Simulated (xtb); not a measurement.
# GFN1-xTB run of C3H8SeSi (SMILES [SeH]C[SiH]1CC1)

What is the vertical ionisation energy of C3H8SeSi at GFN1-xTB? 

Program for the calculation: xtb 6.7.1.

## 1. The structure to begin with

C3H8SeSi has 13 atoms, charge 0, and is taken as a singlet. SMILES: `[SeH]C[SiH]1CC1`. The shape comes from GFN2-xTB, which is rough for such elements, and wasn't checked as a minimum. This is one conformer, not always the lowest.

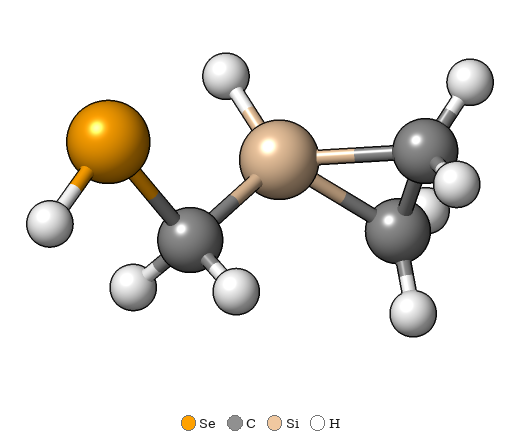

The structure, seen from a chosen angle (selenium orange, carbon grey, silicon light orange, hydrogen white).

## 2. Energy and gradient at GFN1-xTB

start.xyz

```xyz
13

Se    -0.41027     2.30211     1.88497
C     -1.01070     1.01381     0.52253
Si     0.50279     0.36645    -0.43112
C      0.29008    -1.27935    -1.31921
C      1.13995    -1.36073    -0.03922
H     -1.73580     2.61083     2.39044
H     -1.70085     1.54018    -0.13433
H     -1.53795     0.21027     1.03326
H      1.38857     1.39367    -0.95506
H      0.82133    -1.45775    -2.24149
H     -0.64984    -1.81197    -1.29727
H      0.71824    -1.93604     0.77243
H      2.18446    -1.59147    -0.18594
```

The run is started by

```console
xtb start.xyz --uhf 0 --grad --gfn 1 > start.out
```

The log of the run:

```text
* xtb version 6.7.1
[...]
          :  # basis functions                  48          :
[...]
          :  # electrons                        30          :
[...]
          :  Hamiltonian                  GFN1-xTB          :
[...]
          :  net charge                          0          :
          :  unpaired electrons                  0          :
[...]
   *** convergence criteria satisfied after 9 iterations ***
[...]
         ::                     SUMMARY                     ::
         :::::::::::::::::::::::::::::::::::::::::::::::::::::
         :: total energy             -15.782483464449 Eh    ::
         :: gradient norm              0.050095888225 Eh/a0 ::
         :: HOMO-LUMO gap              4.573342989660 eV    ::
         ::.................................................::
         :: SCC energy               -15.951445619791 Eh    ::
         :: -> electrostatic           0.002950435502 Eh    ::
         :: repulsion energy           0.173991876843 Eh    ::
         :: dispersion energy         -0.005029721501 Eh    ::
         :: halogen bond corr.         0.000000000000 Eh    ::
         :: add. restraining           0.000000000000 Eh    ::
         :: total charge               0.000000000000 e     ::
         :::::::::::::::::::::::::::::::::::::::::::::::::::::
[...]
        15        2.0000           -0.3750427             -10.2054 (HOMO)
        16                         -0.2069754              -5.6321 (LUMO)
[...]
     #   Z sym  total        # sym  WBO       # sym  WBO       # sym  WBO
 ---------------------------------------------------------------------------
     1  34 Se   1.996 --     6 H    0.985     2 C    0.920
     2   6 C    3.960 --     3 Si   1.038     7 H    0.954     8 H    0.952
                             1 Se   0.920
     3  14 Si   4.392 --     5 C    1.062     4 C    1.055     2 C    1.038
                             9 H    0.913
     4   6 C    3.939 --     3 Si   1.055    10 H    0.954    11 H    0.952
                             5 C    0.915
     5   6 C    3.944 --     3 Si   1.062    13 H    0.954    12 H    0.952
                             4 C    0.915
     6   1 H    1.005 --     1 Se   0.985
     7   1 H    1.009 --     2 C    0.954
     8   1 H    1.009 --     2 C    0.952
     9   1 H    0.997 --     3 Si   0.913
[...]
          | TOTAL ENERGY              -15.782483464449 Eh   |
          | GRADIENT NORM               0.050095888225 Eh/α |
          | HOMO-LUMO GAP               4.573342989660 eV   |
           -------------------------------------------------
[...]
```

Standard error:

```text
normal termination of xtb
```

It took 0.033 s on 1 thread of Intel Xeon 6975P-C (Granite Rapids), shared host.

## 3. The doublet cation

start.xyz

```xyz
13
start
Se    -0.41027000     2.30211000     1.88497000
C     -1.01070000     1.01381000     0.52253000
Si     0.50279000     0.36645000    -0.43112000
C      0.29008000    -1.27935000    -1.31921000
C      1.13995000    -1.36073000    -0.03922000
H     -1.73580000     2.61083000     2.39044000
H     -1.70085000     1.54018000    -0.13433000
H     -1.53795000     0.21027000     1.03326000
H      1.38857000     1.39367000    -0.95506000
H      0.82133000    -1.45775000    -2.24149000
H     -0.64984000    -1.81197000    -1.29727000
H      0.71824000    -1.93604000     0.77243000
H      2.18446000    -1.59147000    -0.18594000
```

The run is started by

```console
xtb --grad -c 1 --uhf 1 --gfn 1 -P 1 -- start.xyz | tee run.log
```

The log of the run:

```text
* xtb version 6.7.1
[...]
          :  # basis functions                  48          :
[...]
          :  # electrons                        29          :
[...]
          :  Hamiltonian                  GFN1-xTB          :
[...]
          :  net charge                          1          :
          :  unpaired electrons                  1          :
[...]
   *** convergence criteria satisfied after 75 iterations ***
[...]
         ::                     SUMMARY                     ::
         :::::::::::::::::::::::::::::::::::::::::::::::::::::
         :: total energy             -15.309585696961 Eh    ::
         :: gradient norm              0.041359460056 Eh/a0 ::
         :: HOMO-LUMO gap              4.724115899524 eV    ::
         ::.................................................::
         :: SCC energy               -15.478547852302 Eh    ::
         :: -> electrostatic           0.089311400481 Eh    ::
         :: repulsion energy           0.173991876843 Eh    ::
         :: dispersion energy         -0.005029721501 Eh    ::
         :: halogen bond corr.         0.000000000000 Eh    ::
         :: add. restraining           0.000000000000 Eh    ::
         :: total charge               1.000000000000 e     ::
         :::::::::::::::::::::::::::::::::::::::::::::::::::::
[...]
        15        1.2204           -0.5717098             -15.5570 (HOMO)
        16                         -0.3981017             -10.8329 (LUMO)
[...]
     #   Z sym  total        # sym  WBO       # sym  WBO       # sym  WBO
 ---------------------------------------------------------------------------
     1  34 Se   2.009 --     6 H    0.967     2 C    0.918
     2   6 C    3.951 --     3 Si   1.061     8 H    0.931     7 H    0.928
                             1 Se   0.918
     3  14 Si   4.020 --     2 C    1.061     9 H    0.893     5 C    0.848
                             4 C    0.842
     4   6 C    3.814 --     5 C    1.028    11 H    0.932    10 H    0.931
                             3 Si   0.842
     5   6 C    3.823 --     4 C    1.028    12 H    0.933    13 H    0.930
                             3 Si   0.848
     6   1 H    0.988 --     1 Se   0.967
     7   1 H    0.987 --     2 C    0.928
     8   1 H    0.991 --     2 C    0.931
     9   1 H    0.995 --     3 Si   0.893
[...]
          | TOTAL ENERGY              -15.309585696961 Eh   |
          | GRADIENT NORM               0.041359460056 Eh/α |
          | HOMO-LUMO GAP               4.724115899524 eV   |
           -------------------------------------------------
[...]
```

Standard error:

```text
normal termination of xtb
```

Wall time 0.05 s (1 thread of Intel Xeon 6975P-C (Granite Rapids), shared host).

## 4. What came out

Level: GFN1-xTB.

```
                                          quantity          value
                    singlet C3H8SeSi: total energy   -15.78248 Eh
                   singlet C3H8SeSi: dipole moment         1.33 D
                     singlet C3H8SeSi: HOMO energy      -10.21 eV
                     singlet C3H8SeSi: LUMO energy       -5.63 eV
                   singlet C3H8SeSi: HOMO–LUMO gap        4.57 eV
               singlet C3H8SeSi: dispersion energy  -13.21 kJ/mol
        singlet C3H8SeSi: largest force on an atom     1.616 eV/Å
                      doublet cation: total energy   -15.30959 Eh
       doublet cation: HOMO energy (partly filled)      -15.56 eV
                       doublet cation: LUMO energy      -10.83 eV
                 doublet cation: dispersion energy  -13.21 kJ/mol
          doublet cation: largest force on an atom     1.615 eV/Å
vertical ionisation energy (to the doublet cation)      12.868 eV
```

**Reading.** Removing an electron at fixed nuclei costs 12.87 eV (297 kcal/mol). The largest force (singlet C3H8SeSi) is 1.62 eV/Å: the shape isn't a stationary point for this species at this level. xTB total energies overstate such differences by several eV unless an empirical shift is taken off; none is applied here. Mulliken charges (singlet C3H8SeSi) run from -0.15 on C4 to +0.20 on Si3. Mulliken charges (doublet cation) run from -0.13 on C2 to +0.44 on Si3.
